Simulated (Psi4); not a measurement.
Single-point calculation of SnHCl3O (charge +1) (part 1 of 2)

System: SnHCl3O, charge +1, multiplicity 2.
Method: CCSD/def2-SVP, UHF, core potentials def2 (Psi4 1.11).

The geometry is that of the parent species in another charge or spin state. The geometry comes from this level: PBE0-D4/def2-TZVP.

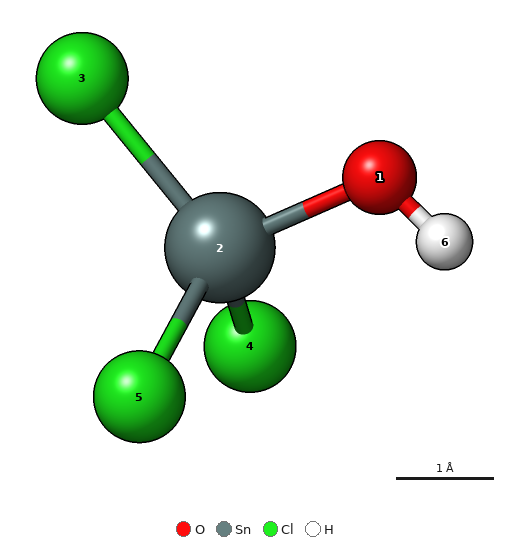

Figure 1. The structure (ball-and-stick view, seen at a tilt; atoms are numbered from 1 in the order of the input). Sticks mark near contacts. Bond lengths as drawn: Cl–Sn 2.28 to 2.30 Å, H–O 0.96 Å and O–Sn 1.93 Å.

**Input file (cl3hosn_ase.py)**
```python
import numpy as np
from ase.calculators.psi4 import Psi4
from ase import Atoms

atoms = Atoms(['O', 'Sn', 'Cl', 'Cl', 'Cl', 'H'], positions=[
    [-0.674300, 0.477500, 1.363600],
    [0.251900, -0.201000, -0.189900],
    [1.931200, -1.529700, 0.595300],
    [-1.175400, -1.411300, -1.519500],
    [1.105000, 1.525900, -1.439200],
    [-1.396100, 1.074500, 1.143600],
])
calc = Psi4(atoms=atoms, method='ccsd', basis='def2-SVP', memory='1600MB', num_threads=1, charge=1, multiplicity=2, label='psi4-calc', reference='uhf')
calc.psi4.set_options({'puream': True, 'e_convergence': 1e-09, 'd_convergence': 1e-08, 'scf_type': 'pk', 'num_frozen_docc': 20, 'maxiter': 100})
atoms.calc = calc

print(f'energy: {atoms.get_potential_energy():.6f} eV')
```

Run on 1 thread of Intel Xeon (Granite Rapids), 32 GiB of memory available, shared host.

Launch command:
```bash
python cl3hosn_ase.py
```

**What the program printed**
```
=> Loading Basis Set <=

    Name: DEF2-SVP
    Role: ORBITAL
    Keyword: BASIS

    !!!  WARNING: ECP capability is in beta. Please check occupations closely.  !!!

         ---------------------------------------------------------
                                   SCF
                              UHF Reference
                        1 Threads,   1525 MiB Core
         ---------------------------------------------------------

  ==> Geometry <==

    Molecular point group: c1
    Full point group: C1

    Geometry (in Angstrom), charge = 1, multiplicity = 2:

       Center              X                  Y                   Z               Mass
    ------------   -----------------  -----------------  -----------------  -----------------
         O           -1.017877581863     0.745743182852     1.704574686751    15.994914619570
         SN          -0.091677581863     0.067243182852     0.151074686751   119.902201630000
         CL           1.587622418137    -1.261456817148     0.936274686751    34.968852682000
         CL          -1.518977581863    -1.143056817148    -1.178525313249    34.968852682000
         CL           0.761422418137     1.794143182852    -1.098225313249    34.968852682000
         H           -1.739677581863     1.342743182852     1.484574686751     1.007825032230

  Running in c1 symmetry.

  Rotational constants: A =      0.04714  B =      0.04608  C =      0.03427 [cm^-1]
  Rotational constants: A =   1413.11096  B =   1381.42256  C =   1027.30558 [MHz]
  Nuclear repulsion =  508.647711141411605

  Charge       = 1
  Multiplicity = 2
  Electrons    = 81
  Nalpha       = 41
  Nbeta        = 40

  ==> Algorithm <==

  SCF Algorithm Type is PK.
  DIIS enabled.
  MOM disabled.
  Fractional occupation disabled.
  Guess Type is SAD.
  Energy threshold   = 1.00e-09
  Density threshold  = 1.00e-08
  Integral threshold = 1.00e-12

  ==> Primary Basis <==

  Basis Set: DEF2-SVP
    Blend: DEF2-SVP
    Number of shells: 43
    Number of basis functions: 99
    Number of Cartesian functions: 105
    Spherical Harmonics?: true
    Max angular momentum: 2

  Core potential: DEF2-SVP
    Number of shells: 4
    Number of ECP primitives: 18
    Number of ECP core electrons: 28
    Max angular momentum: 3

  ==> Integral Setup <==

  Using in-core PK algorithm.
   Calculation information:
      Number of atoms:                   6
      Number of AO shells:              43
      Number of primitives:             94
      Number of atomic orbitals:       105
      Number of basis functions:        99

      Integral cutoff                 1.00e-12
      Number of threads:                 1

  Performing in-core PK
  Using 24507450 doubles for integral storage.
  We computed 329787 shell quartets total.
  Whereas there are 447931 unique shell quartets.

  ==> DiskJK: Disk-Based J/K Matrices <==

    J tasked:                  Yes
    K tasked:                  Yes
    wK tasked:                  No
    Memory [MiB]:             1144
    Schwarz Cutoff:          1E-12

  Minimum eigenvalue in the overlap matrix is 2.3772585080E-02.
  Reciprocal condition number of the overlap matrix is 6.1072458862E-03.
    Using symmetric orthogonalization.

  ==> Pre-Iterations <==

  SCF Guess: Superposition of Atomic Densities via on-the-fly atomic UHF (no occupation information).

   -------------------------
    Irrep   Nso     Nmo
   -------------------------
     A         99      99
   -------------------------
    Total      99      99
   -------------------------

  ==> Iterations <==

                        Total Energy        Delta E     RMS |[F,P]|

   @UHF iter SAD: -1664.88850542576347   -1.66489e+03   0.00000e+00
   @UHF iter   1: -1666.34515757861573   -1.45665e+00   5.39603e-03 DIIS/ADIIS
   @UHF iter   2: -1666.42395965129867   -7.88021e-02   4.10782e-03 DIIS/ADIIS
   @UHF iter   3: -1666.48729781024986   -6.33382e-02   4.06360e-04 DIIS/ADIIS
   @UHF iter   4: -1666.48893456029896   -1.63675e-03   1.52252e-04 DIIS/ADIIS
   @UHF iter   5: -1666.48919710203199   -2.62542e-04   6.41981e-05 DIIS
   @UHF iter   6: -1666.48926781924911   -7.07172e-05   3.12451e-05 DIIS
   @UHF iter   7: -1666.48931417563267   -4.63564e-05   3.25119e-05 DIIS
   @UHF iter   8: -1666.48930982860702    4.34703e-06   3.17865e-05 DIIS
   @UHF iter   9: -1666.48923735156427    7.24770e-05   1.12214e-05 DIIS
   @UHF iter  10: -1666.48923412143176    3.23013e-06   4.77937e-06 DIIS
   @UHF iter  11: -1666.48923499746979   -8.76038e-07   3.29821e-06 DIIS
   @UHF iter  12: -1666.48923574548439   -7.48015e-07   2.87279e-06 DIIS
   @UHF iter  13: -1666.48923624421786   -4.98733e-07   3.18314e-06 DIIS
   @UHF iter  14: -1666.48923620024357    4.39743e-08   3.11374e-06 DIIS
   @UHF iter  15: -1666.48923607936740    1.20876e-07   2.53216e-06 DIIS
   @UHF iter  16: -1666.48923598273086    9.66365e-08   1.18576e-06 DIIS
   @UHF iter  17: -1666.48923611581677   -1.33086e-07   6.73674e-07 DIIS
   @UHF iter  18: -1666.48923615600597   -4.01892e-08   4.86616e-07 DIIS
   @UHF iter  19: -1666.48923617087462   -1.48686e-08   3.55388e-07 DIIS
   @UHF iter  20: -1666.48923617823857   -7.36395e-09   2.56320e-07 DIIS
   @UHF iter  21: -1666.48923618701451   -8.77594e-09   1.88787e-07 DIIS
   @UHF iter  22: -1666.48923619164407   -4.62956e-09   1.66526e-07 DIIS
   @UHF iter  23: -1666.48923619640914   -4.76507e-09   1.45861e-07 DIIS
   @UHF iter  24: -1666.48923620478354   -8.37440e-09   1.09456e-07 DIIS
   @UHF iter  25: -1666.48923620877736   -3.99382e-09   7.44553e-08 DIIS
   @UHF iter  26: -1666.48923621015297   -1.37561e-09   7.43804e-08 DIIS
   @UHF iter  27: -1666.48923621050926   -3.56295e-10   7.16438e-08 DIIS
   @UHF iter  28: -1666.48923621064819   -1.38925e-10   7.23088e-08 DIIS
   @UHF iter  29: -1666.48923621065342   -5.22959e-12   7.17329e-08 DIIS
   @UHF iter  30: -1666.48923621061908    3.43334e-11   7.07349e-08 DIIS
   @UHF iter  31: -1666.48923621064910   -3.00133e-11   7.19288e-08 DIIS
   @UHF iter  32: -1666.48923621066592   -1.68257e-11   7.71800e-08 DIIS
   @UHF iter  33: -1666.48923621076642   -1.00499e-10   6.80229e-08 DIIS
   @UHF iter  34: -1666.48923621079621   -2.97860e-11   4.22500e-08 DIIS
   @UHF iter  35: -1666.48923621086624   -7.00311e-11   2.84915e-08 DIIS
   @UHF iter  36: -1666.48923621088602   -1.97815e-11   1.98523e-08 DIIS
   @UHF iter  37: -1666.48923621091399   -2.79670e-11   1.33415e-08 DIIS
   @UHF iter  38: -1666.48923621093672   -2.27374e-11   1.09138e-08 DIIS
   @UHF iter  39: -1666.48923621095764   -2.09184e-11   9.42499e-09 DIIS
  Energy and wave function converged.

  ==> Post-Iterations <==

   @Spin Contamination Metric:   2.835519823E-02
   @S^2 Expected:                7.500000000E-01
   @S^2 Observed:                7.783551982E-01
   @S   Expected:                5.000000000E-01
   @S   Observed:                5.000000000E-01

    Orbital Energies [Eh]
    ---------------------

    Alpha Occupied:

       1A   -105.068846     2A   -105.065603     3A   -105.065045
       4A    -20.758749     5A    -10.829719     6A    -10.826368
       7A    -10.825811     8A     -8.309705     9A     -8.306153
      10A     -8.305554    11A     -8.301825    12A     -8.298824
      13A     -8.298501    14A     -8.297957    15A     -8.295632
      16A     -8.295083    17A     -6.178703    18A     -4.371367
      19A     -4.370744    20A     -4.367423    21A     -1.653510
      22A     -1.646538    23A     -1.646423    24A     -1.634698
      25A     -1.634442    26A     -1.477414    27A     -1.359632
      28A     -1.337836    29A     -1.334942    30A     -0.913606
      31A     -0.838039    32A     -0.780992    33A     -0.776222
      34A     -0.744280    35A     -0.738349    36A     -0.733343
      37A     -0.732441    38A     -0.711108    39A     -0.710651
      40A     -0.693259    41A     -0.690382

    Alpha Virtual:

      42A     -0.163753    43A     -0.058138    44A     -0.044470
      45A     -0.040382    46A      0.041057    47A      0.096376
      48A      0.137137    49A      0.147899    50A      0.209858
      51A      0.253389    52A      0.259023    53A      0.382026
      54A      0.391013    55A      0.486298    56A      0.563389
      57A      0.574487    58A      0.640626    59A      0.699671
      60A      0.740960    61A      0.764751    62A      0.765121
      63A      0.767464    64A      0.767833    65A      0.768233
      66A      0.768378    67A      0.787415    68A      0.788873
      69A      0.811820    70A      0.825908    71A      0.829519
      72A      0.894372    73A      0.910225    74A      0.922733
      75A      0.928157    76A      0.955729    77A      0.962434
      78A      1.037225    79A      1.059038    80A      1.064995
      81A      1.147932    82A      1.150307    83A      1.218824
      84A      1.309495    85A      1.338925    86A      1.369550
      87A      1.430697    88A      1.538319    89A      1.724336
      90A      2.374016    91A      2.831869    92A      2.940011
      93A      3.147314    94A      3.148190    95A      3.914517
      96A     15.342825    97A     15.423700    98A     15.621432
      99A     52.171815

    Beta Occupied:

       1A   -105.063716     2A   -105.060631     3A   -105.060096
       4A    -20.759264     5A    -10.824545     6A    -10.821354
       7A    -10.820821     8A     -8.298931     9A     -8.295991
      10A     -8.295701    11A     -8.295171    12A     -8.292879
      13A     -8.292342    14A     -8.288567    15A     -8.285669
      16A     -8.285170    17A     -6.179661    18A     -4.372537
      19A     -4.371928    20A     -4.367717    21A     -1.654019
      22A     -1.646972    23A     -1.646880    24A     -1.635537
      25A     -1.635253    26A     -1.478364    27A     -1.320143
      28A     -1.290740    29A     -1.288771    30A     -0.910218
      31A     -0.835597    32A     -0.761690    33A     -0.758059
      34A     -0.733386    35A     -0.704381    36A     -0.702045
      37A     -0.691314    38A     -0.686687    39A     -0.605425
      40A     -0.601153

    Beta Virtual:

      41A     -0.432347    42A     -0.159457    43A     -0.055273
      44A     -0.034929    45A     -0.034700    46A      0.039733
      47A      0.095057    48A      0.137448    49A      0.148330
      50A      0.208940    51A      0.257352    52A      0.263073
      53A      0.388594    54A      0.397440    55A      0.485634
      56A      0.573329    57A      0.584675    58A      0.647966
      59A      0.700443    60A      0.780137    61A      0.791941
      62A      0.794990    63A      0.801998    64A      0.804690
      65A      0.804882    66A      0.807397    67A      0.812660
      68A      0.813336    69A      0.825686    70A      0.848739
      71A      0.851225    72A      0.899175    73A      0.935266
      74A      0.939624    75A      0.954237    76A      0.964631
      77A      0.969207    78A      1.044552    79A      1.078432
      80A      1.090926    81A      1.150531    82A      1.153213
      83A      1.223326    84A      1.314492    85A      1.347601
      86A      1.376872    87A      1.431007    88A      1.538292
      89A      1.723950    90A      2.373710    91A      2.830767
      92A      2.938902    93A      3.146836    94A      3.147387
      95A      3.914100    96A     15.342035    97A     15.422934
      98A     15.620956    99A     52.171583

    Final Occupation by Irrep:
              A
    DOCC [    40 ]
    SOCC [     1 ]
    NA   [    41 ]
    NB   [    40 ]

  @UHF Final Energy: -1666.48923621095764

   => Energetics <=

    Nuclear Repulsion Energy =            508.6477111414116052
    One-Electron Energy =               -3381.1288530229498974
    Two-Electron Energy =                1205.9919056705807634
    Total Energy =                      -1666.4892362109576425

  UHF NO Occupations:
  HONO-2 :   39  A 1.9938091
  HONO-1 :   40  A 1.9936874
  HONO-0 :   41  A 1.0000000
  LUNO+0 :   42  A 0.0063126
  LUNO+1 :   43  A 0.0061909
  LUNO+2 :   44  A 0.0004954
  LUNO+3 :   45  A 0.0004638

Computation Completed

Properties will be evaluated at   0.000000,   0.000000,   0.000000 [a0]

Properties computed using the SCF density matrix

 Multipole Moments:

 ------------------------------------------------------------------------------------
     Multipole            Electronic (a.u.)      Nuclear  (a.u.)        Total (a.u.)
```

Run time: the Psi4 run behind this (6 atoms in its input) took 5.4 min (wall time) on one thread of Intel Xeon 6975P-C (Granite Rapids). The machine was shared with other jobs, which can slow a run.
